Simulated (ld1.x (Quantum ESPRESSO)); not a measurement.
## Pseudopotential generation for Nd

System: neodymium (Nd, Z = 60), core [Xe], reference valence 4f4 5d0 6s0 6p0 (an ion of charge +2), valence charge 6.
Method: TM potential, PBEsol, scalar-relativistic, made with ld1.x (Quantum ESPRESSO) 7.5.

**Input**
```
 &input
   title='Nd', zed=60., rel=1, dft='PBESOL', iswitch=3,
   config='[Xe] 4f4 5d0 6s0 6p0',
   nld=4, rlderiv=4.50, eminld=-3.0, emaxld=5.0, deld=0.02
 /
 &inputp
   pseudotype=2, tm=.true., lloc=1,
   nlcc=.false.,
   file_pseudopw='Nd.UPF', file_wfcaegen='ae.wfc', file_wfcncgen='nc.wfc', file_beta='beta', file_chi='chi'
 /
4
6S  1  0   0.00   0.00  2.55  2.55  0.0
5D  3  2   0.00   0.00  3.75  3.75  0.0
4F  4  3   4.00   0.00  0.90  0.90  0.0
6P  2  1   0.00   0.00  4.15  4.15  0.0
 &test
   configts(1)='4f4 5d0 6s0 6p0'
 /
```

Hardware: 1 CPU thread, shared host.

Launched with:
```bash
ld1.x < Nd.in > Nd.out
```

**Output**
```
     Program LD1 v.7.5
     --------------------------- All-electron run ----------------------------

     Nd
     scalar relativistic calculation

     atomic number is 60.00
     dft =PBESOL   lsd =0 sic =0 latt =0  beta=0.20 tr2=1.0E-14
     Exchange-correlation= PBESOL
                           (   1   4  10   8   0   0   0)
     mesh =1257 r(mesh) = 100.04854 a.u. xmin = -7.00 dx = 0.01250
     1 Ry =  13.60569312 eV, c = 137.03599908

     n l     nl                  e(Ry)          e(Ha)          e(eV)
     1 0     1S 1( 2.00)     -3189.6575     -1594.8287    -43397.5007
     2 0     2S 1( 2.00)      -516.7187      -258.3594     -7030.3162
     2 1     2P 1( 6.00)      -462.0677      -231.0338     -6286.7511
     3 0     3S 1( 2.00)      -112.8201       -56.4101     -1534.9963
     3 1     3P 1( 6.00)       -95.5875       -47.7937     -1300.5336
     4 0     4S 1( 2.00)       -23.1727       -11.5864      -315.2808
     4 1     4P 1( 6.00)       -17.5290        -8.7645      -238.4949
     3 2     3D 1(10.00)       -71.6714       -35.8357      -975.1393
     5 0     5S 1( 2.00)        -3.9294        -1.9647       -53.4626
     5 1     5P 1( 6.00)        -2.5722        -1.2861       -34.9960
     4 2     4D 1(10.00)        -9.5098        -4.7549      -129.3877
     4 3     4F 1( 4.00)        -1.0731        -0.5365       -14.6002
     5 2     5D 1( 0.00)        -0.9928        -0.4964       -13.5083
     6 0     6S 1( 0.00)        -0.9725        -0.4862       -13.2309
     6 1     6P 1( 0.00)        -0.6966        -0.3483        -9.4781

     final scf error:  1.8E-15 reached in  29 iterations

     Etot =  -19239.727324 Ry,   -9619.863662 Ha, -261769.825735 eV

     Ekin =   20476.849405 Ry,   10238.424702 Ha,  278601.729124 eV
     Encl =  -46682.291607 Ry,  -23341.145804 Ha, -635144.933889 eV
     Eh   =    7402.369813 Ry,    3701.184907 Ha,  100714.372060 eV
     Exc  =    -436.654934 Ry,    -218.327467 Ha,   -5940.993030 eV

     normalization and overlap integrals

     s(1S/1S) =  1.000000  <r> =   0.0236  <r2> =    0.0008  r(max) =   0.0151
     s(2S/2S) =  1.000000  <r> =   0.1010  <r2> =    0.0120  r(max) =   0.0857
     s(2P/2P) =  1.000000  <r> =   0.0888  <r2> =    0.0096  r(max) =   0.0693
     s(3S/3S) =  1.000000  <r> =   0.2664  <r2> =    0.0811  r(max) =   0.2449
     s(3P/3P) =  1.000000  <r> =   0.2646  <r2> =    0.0811  r(max) =   0.2389
     s(4S/4S) =  1.000000  <r> =   0.6075  <r2> =    0.4165  r(max) =   0.5659
     s(4P/4P) =  1.000000  <r> =   0.6434  <r2> =    0.4709  r(max) =   0.5875
     s(3D/3D) =  1.000000  <r> =   0.2418  <r2> =    0.0688  r(max) =   0.1956
     s(5S/5S) =  1.000000  <r> =   1.4701  <r2> =    2.4291  r(max) =   1.3240
     s(5P/5P) =  1.000000  <r> =   1.7124  <r2> =    3.3205  r(max) =   1.5003
     s(4D/4D) =  1.000000  <r> =   0.7075  <r2> =    0.5812  r(max) =   0.6176
     s(4F/4F) =  1.000000  <r> =   1.0834  <r2> =    1.5902  r(max) =   0.6657
     s(5D/5D) =  1.000000  <r> =   2.5876  <r2> =    7.7769  r(max) =   2.1026
     s(6S/6S) =  1.000000  <r> =   3.6655  <r2> =   15.0028  r(max) =   3.3389
     s(6P/6P) =  1.000000  <r> =   4.4621  <r2> =   22.2636  r(max) =   4.0275

     ------------------------ End of All-electron run ------------------------

     --------------------- Generating NC pseudopotential ---------------------

      Generating local pot.: lloc=1, matching radius rcloc =   4.1500

      Wfc   6S  rcut= 2.536  Using Troullier-Martins method

      Wfc   5D  rcut= 3.784  Using Troullier-Martins method

      Wfc   4F  rcut= 0.910  Using Troullier-Martins method

     ------------------- End of pseudopotential generation -------------------

     --------------------------- All-electron run ----------------------------

     Nd
     scalar relativistic calculation

     atomic number is 60.00
     dft =PBESOL   lsd =0 sic =0 latt =0  beta=0.20 tr2=1.0E-14
     Exchange-correlation= PBESOL
                           (   1   4  10   8   0   0   0)
     mesh =1257 r(mesh) = 100.04854 a.u. xmin = -7.00 dx = 0.01250
     1 Ry =  13.60569312 eV, c = 137.03599908

     n l     nl                  e(Ry)          e(Ha)          e(eV)
     1 0     1S 1( 2.00)     -3189.6575     -1594.8287    -43397.5007
     2 0     2S 1( 2.00)      -516.7187      -258.3594     -7030.3162
     2 1     2P 1( 6.00)      -462.0677      -231.0338     -6286.7511
     3 0     3S 1( 2.00)      -112.8201       -56.4101     -1534.9963
     3 1     3P 1( 6.00)       -95.5875       -47.7937     -1300.5336
     4 0     4S 1( 2.00)       -23.1727       -11.5864      -315.2808
     4 1     4P 1( 6.00)       -17.5290        -8.7645      -238.4949
     3 2     3D 1(10.00)       -71.6714       -35.8357      -975.1393
     5 0     5S 1( 2.00)        -3.9294        -1.9647       -53.4626
     5 1     5P 1( 6.00)        -2.5722        -1.2861       -34.9960
     4 2     4D 1(10.00)        -9.5098        -4.7549      -129.3877
     4 3     4F 1( 4.00)        -1.0731        -0.5365       -14.6002
     5 2     5D 1( 0.00)        -0.9928        -0.4964       -13.5083
     6 0     6S 1( 0.00)        -0.9725        -0.4862       -13.2309
     6 1     6P 1( 0.00)        -0.6966        -0.3483        -9.4781

     final scf error:  1.8E-15 reached in  29 iterations

     Etot =  -19239.727324 Ry,   -9619.863662 Ha, -261769.825735 eV

     Ekin =   20476.849405 Ry,   10238.424702 Ha,  278601.729124 eV
     Encl =  -46682.291607 Ry,  -23341.145804 Ha, -635144.933889 eV
     Eh   =    7402.369813 Ry,    3701.184907 Ha,  100714.372060 eV
     Exc  =    -436.654934 Ry,    -218.327467 Ha,   -5940.993030 eV

     normalization and overlap integrals

     s(1S/1S) =  1.000000  <r> =   0.0236  <r2> =    0.0008  r(max) =   0.0151
     s(2S/2S) =  1.000000  <r> =   0.1010  <r2> =    0.0120  r(max) =   0.0857
     s(2P/2P) =  1.000000  <r> =   0.0888  <r2> =    0.0096  r(max) =   0.0693
     s(3S/3S) =  1.000000  <r> =   0.2664  <r2> =    0.0811  r(max) =   0.2449
     s(3P/3P) =  1.000000  <r> =   0.2646  <r2> =    0.0811  r(max) =   0.2389
     s(4S/4S) =  1.000000  <r> =   0.6075  <r2> =    0.4165  r(max) =   0.5659
     s(4P/4P) =  1.000000  <r> =   0.6434  <r2> =    0.4709  r(max) =   0.5875
     s(3D/3D) =  1.000000  <r> =   0.2418  <r2> =    0.0688  r(max) =   0.1956
     s(5S/5S) =  1.000000  <r> =   1.4701  <r2> =    2.4291  r(max) =   1.3240
     s(5P/5P) =  1.000000  <r> =   1.7124  <r2> =    3.3205  r(max) =   1.5003
     s(4D/4D) =  1.000000  <r> =   0.7075  <r2> =    0.5812  r(max) =   0.6176
     s(4F/4F) =  1.000000  <r> =   1.0834  <r2> =    1.5902  r(max) =   0.6657
     s(5D/5D) =  1.000000  <r> =   2.5876  <r2> =    7.7769  r(max) =   2.1026
     s(6S/6S) =  1.000000  <r> =   3.6655  <r2> =   15.0028  r(max) =   3.3389
     s(6P/6P) =  1.000000  <r> =   4.4621  <r2> =   22.2636  r(max) =   4.0275

     ------------------------ End of All-electron run ------------------------

     Computing logarithmic derivative in   4.47911

 %%%%%%%%%%%%%%%%%%%%%%%%%%%%%%%%%%%%%%%%%%%%%%%%%%%%%%%%%%%%%%%%%%%%%%%%%%%%%%
     Error in routine run_pseudo (1):
     Errors in PS-KS equation
 %%%%%%%%%%%%%%%%%%%%%%%%%%%%%%%%%%%%%%%%%%%%%%%%%%%%%%%%%%%%%%%%%%%%%%%%%%%%%%

     stopping ...
```

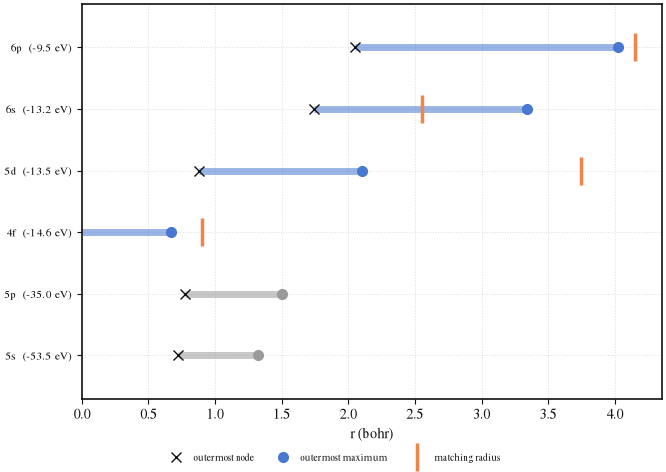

Figure 1. Outer shells of the all-electron reference atom: each bar runs from the outermost node (or the nucleus) to the outermost maximum of u(r); the tick is the radius chosen for the pseudo-wave. Shells without a tick have no pseudo-wave of their own. Levels, nodes and maxima are from ld1.x, scalar-relativistic.

- Radii against the shells: 4f: 0.90 bohr, outside the maximum; 5d: 3.75 bohr, outside the maximum; 6s: 2.55 bohr, between node and maximum; 6p: 4.15 bohr, outside the maximum.

**Outcome**

```tsv
quantity	value
outcome	ended with an error
```

**Diagnosis**

The generator stopped with the message “run_pseudo: Errors in PS-KS equation”. In words: the pseudo-atom solver did not find the valence states with the expected number of nodes, which is the usual sign of a ghost state.

Cost: the calculation behind this lasted 0.48 s of wall time on one thread (processor not recorded).
